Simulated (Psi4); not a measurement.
# Run report: Si₄ (charge −3), energy and gradient calculation (part 2 of 2)

Si₄, charge −3, multiplicity 2; B3LYP/6-31G*, UKS (Psi4 1.11). The geometry is that of the parent species in another charge or spin state. The geometry comes from this level: GFN2-xTB.

Geometry of the input (Å):
```
Si 1.1921  0.0027  0.0771
Si -0.4644  0.3198  0.9985
Si -0.3479  0.7277  -0.8152
Si -0.3798  -1.0502  -0.2605
```

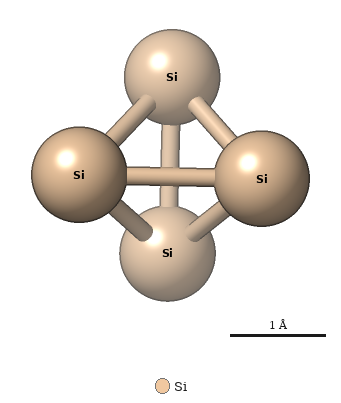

The structure as given in the input (ball-and-stick view, seen at a tilt).

**Log, continued**
```
       1A    -65.516909     2A    -65.508682     3A    -65.506911
       4A    -65.506881     5A     -4.691539     6A     -4.681940
       7A     -4.680354     8A     -4.677901     9A     -3.054505
      10A     -3.046513    11A     -3.046359    12A     -3.043937
      13A     -3.038956    14A     -3.038394    15A     -3.036213
      16A     -3.035433    17A     -3.034816    18A     -3.034160
      19A     -3.033049    20A     -3.032039    21A     -0.200060
      22A      0.131673    23A      0.140832    24A      0.141010
      25A      0.269452    26A      0.352787    27A      0.360023
      28A      0.365464    29A      0.369223

    Beta Virtual:

      30A      0.398186    31A      0.516989    32A      0.518829
      33A      0.520393    34A      0.582641    35A      0.582938
      36A      0.583529    37A      0.587597    38A      0.680925
      39A      0.691018    40A      0.691223    41A      0.704013
      42A      0.707228    43A      0.777865    44A      0.893284
      45A      0.904235    46A      0.904417    47A      0.917884
      48A      0.920045    49A      0.922799    50A      0.925072
      51A      0.940223    52A      0.940256    53A      1.038680
      54A      1.039502    55A      1.040369    56A      1.147325
      57A      1.167350    58A      1.170478    59A      1.361388
      60A      1.363763    61A      1.377457    62A      1.384752
      63A      1.411123    64A      1.415187    65A      1.487140
      66A      1.487327    67A      1.826433    68A      1.862554
      69A      1.862756    70A      1.926576    71A      1.928147
      72A      1.951645    73A      3.555754    74A      3.559420
      75A      3.563833    76A      3.594436

    Final Occupation by Irrep:
              A
    DOCC [    29 ]
    SOCC [     1 ]
    NA   [    30 ]
    NB   [    29 ]

  @UKS Final Energy: -1157.06741063819527

   => Energetics <=

    Nuclear Repulsion Energy =            328.9558808497199038
    One-Electron Energy =               -2292.9868793789346455
    Two-Electron Energy =                 875.3153996351732076
    DFT Exchange-Correlation Energy =     -68.3518117441536788
    Empirical Dispersion Energy =           0.0000000000000000
    VV10 Nonlocal Energy =                  0.0000000000000000
    Total Energy =                      -1157.0674106381952697

  UHF NO Occupations:
  HONO-2 :   28  A 1.9992713
  HONO-1 :   29  A 1.9987842
  HONO-0 :   30  A 1.0000000
  LUNO+0 :   31  A 0.0012158
  LUNO+1 :   32  A 0.0007287
  LUNO+2 :   33  A 0.0002370
  LUNO+3 :   34  A 0.0001492

Computation Completed

Properties will be evaluated at   0.000000,   0.000000,   0.000000 [a0]

Properties computed using the SCF density matrix

 Multipole Moments:

 ------------------------------------------------------------------------------------
     Multipole            Electronic (a.u.)      Nuclear  (a.u.)        Total (a.u.)
 ------------------------------------------------------------------------------------

 L = 1.  Multiply by 2.5417464519 to convert [e a0] to [Debye]
 Dipole X            :         -0.0477241            0.0000000           -0.0477241
 Dipole Y            :         -0.4738019            0.0000000           -0.4738019
 Dipole Z            :          0.2176469           -0.0000000            0.2176469
 Magnitude           :                                                    0.5235800

 ------------------------------------------------------------------------------------

	total time  =         49 seconds =       0.82 minutes

         ------------------------------------------------------------
                                   SCF GRAD
         ------------------------------------------------------------

  ==> Geometry <==

    Molecular point group: c1
    Full point group: C1

    Geometry (in Angstrom), charge = -3, multiplicity = 2:

       Center              X                  Y                   Z               Mass
    ------------   -----------------  -----------------  -----------------  -----------------
         SI          -0.382102533906     0.548457478798    -0.990037431484    27.976926534650
         SI          -0.382102533906     0.548457478798     0.931790568516    27.976926534650
         SI          -0.382102533906    -1.080825644225     0.029067478008    27.976926534650
         SI           1.146307601718    -0.016089313371     0.029179384961    27.976926534650

  Nuclear repulsion =  328.955880849719904

  ==> Basis Set <==

  Basis Set: 6-31G*
    Blend: 6-31G*
    Number of shells: 32
    Number of basis functions: 76
    Number of Cartesian functions: 76
    Spherical Harmonics?: false
    Max angular momentum: 2

  ==> DirectJKGrad: Integral-Direct SCF Gradients <==

    Gradient:                    1
    J tasked:                  Yes
    K tasked:                  Yes
    wK tasked:                  No
    Integrals threads:           1
    Schwarz Cutoff:          1E-12

  ==> DFT Potential <==

   => LibXC <=

    Version 7.1.2

   => Composite Functional: B3LYP <=

    B3LYP Hyb-GGA Exchange-Correlation Functional

    Deriv               =              1
    GGA                 =           TRUE
    Meta                =          FALSE

    Exchange Hybrid     =           TRUE
    MP2 Hybrid          =          FALSE

   => Exchange Functionals <=

    0.0800   Slater exchange
    0.7200         Becke 88

   => Exact (HF) Exchange <=

    0.2000               HF

   => Correlation Functionals <=

    0.1900   Vosko, Wilk & Nusair (VWN5_RPA)
    0.8100   Lee, Yang & Parr

   => LibXC Density Thresholds  <==

    XC_HYB_GGA_XC_B3LYP:  1.00E-15

   => Molecular Quadrature <=

    Radial Scheme          =       TREUTLER
    Pruning Scheme         =           NONE
    Nuclear Scheme         =       TREUTLER

    Blocking Scheme        =         OCTREE
    BS radius alpha        =              1
    Pruning alpha          =              1
    Radial Points          =             99
    Spherical Points       =            590
    Total Points           =         215317
    Total Blocks           =           1699
    Max Points             =            256
    Max Functions          =             74
    Weights Tolerance      =       1.00E-15

  -Total Gradient:
     Atom            X                  Y                   Z
    ------   -----------------  -----------------  -----------------
       1        0.143501743075    -0.182346952584     0.356991834291
       2        0.173493953430    -0.242117863488    -0.381500738917
       3        0.167002031775     0.423712207265     0.017758876153
       4       -0.483998078085     0.000748341088     0.006754587532

	total time  =          7 seconds =       0.12 minutes

Properties will be evaluated at   0.000000,   0.000000,   0.000000 [a0]
OEProp: No title given, name of density matrix used for the following properties is 'SCF alpha density'

 Multipole Moments:

 ------------------------------------------------------------------------------------
     Multipole            Electronic (a.u.)      Nuclear  (a.u.)        Total (a.u.)
 ------------------------------------------------------------------------------------

 L = 1.  Multiply by 2.5417464519 to convert [e a0] to [Debye]
 Dipole X            :         -0.0477241            0.0000000           -0.0477241
 Dipole Y            :         -0.4738019            0.0000000           -0.4738019
 Dipole Z            :          0.2176469           -0.0000000            0.2176469
 Magnitude           :                                                    0.5235800

 L = 2.  Multiply by 1.3450342976 to convert [e a0^2] to [Debye ang]
 Quadrupole XX       :       -153.8202750           87.5924858          -66.2277891
 Quadrupole XY       :          1.9329733           -1.2294283            0.7035450
 Quadrupole XZ       :         -3.1543041            2.2296763           -0.9246278
 Quadrupole YY       :       -152.5468128           88.4936938          -64.0531190
 Quadrupole YZ       :          3.2052444           -3.1912889            0.0139555
 Quadrupole ZZ       :       -160.0024761           92.4957853          -67.5066908
 Traceless XX        :          1.6362463           -1.9348358           -0.2985895
 Traceless YY        :          2.9097085           -1.0336279            1.8760806
 Traceless ZZ        :         -4.5459548            2.9684636           -1.5774911

 ------------------------------------------------------------------------------------
  Mulliken Charges: (a.u.)
   Center  Symbol    Alpha    Beta     Spin     Total
       1    SI     7.45196  7.34641  0.10555 -0.79837
       2    SI     7.47495  7.25747  0.21748 -0.73242
       3    SI     7.59851  7.13827  0.46024 -0.73678
       4    SI     7.47458  7.25785  0.21673 -0.73243

   Total alpha = 30.00000, Total beta = 29.00000, Total charge = -3.00000

  Wiberg Bond Indices using Orthogonal Lowdin Orbitals:

  Total Bond Index:
  Irrep: 1 Size: 4 x 4

                 1                   2                   3                   4

    1     0.00000000000000     1.28747499460582     1.31142313865850     1.31228836438480
    2     1.28747499460582     0.00000000000000     1.41712653116261     1.39066829026212
    3     1.31142313865850     1.41712653116261     0.00000000000000     1.42350675819518
    4     1.31228836438480     1.39066829026212     1.42350675819518     0.00000000000000

  Alpha Contribution:
  Irrep: 1 Size: 4 x 4

                 1                   2                   3                   4

    1     0.00000000000000     0.64789715140182     0.65989818186580     0.66098986488331
    2     0.64789715140182     0.00000000000000     0.67246670436694     0.68301419352475
    3     0.65989818186580     0.67246670436694     0.00000000000000     0.67659115561621
    4     0.66098986488331     0.68301419352475     0.67659115561621     0.00000000000000

  Beta Contribution:
  Irrep: 1 Size: 4 x 4

                 1                   2                   3                   4

    1     0.00000000000000     0.63957784320400     0.65152495679270     0.65129849950148
    2     0.63957784320400     0.00000000000000     0.74465982679567     0.70765409673737
    3     0.65152495679270     0.74465982679567     0.00000000000000     0.74691560257897
    4     0.65129849950148     0.70765409673737     0.74691560257897     0.00000000000000

  Atomic Valences:

 #  #
 Irrep: 1
      1:    3.911186497649122
      2:    4.095269816030553
      3:    4.152056428016293
      4:    4.126463412842102

    Psi4 run time: 0:00:55.98
```

**Results in brief**

```csv
quantity,value
outcome,converged
total energy,−1157.067411 hartree
basis functions,76
largest force,24.891 eV/Å
⟨S²⟩,0.755
hardware,"1 thread of AMD EPYC (Zen 3), 192 GiB of memory available, shared host"
wall time,58 s
peak memory,0.69 GiB
```

**Notes**

Also noted for this run: unbound anion.
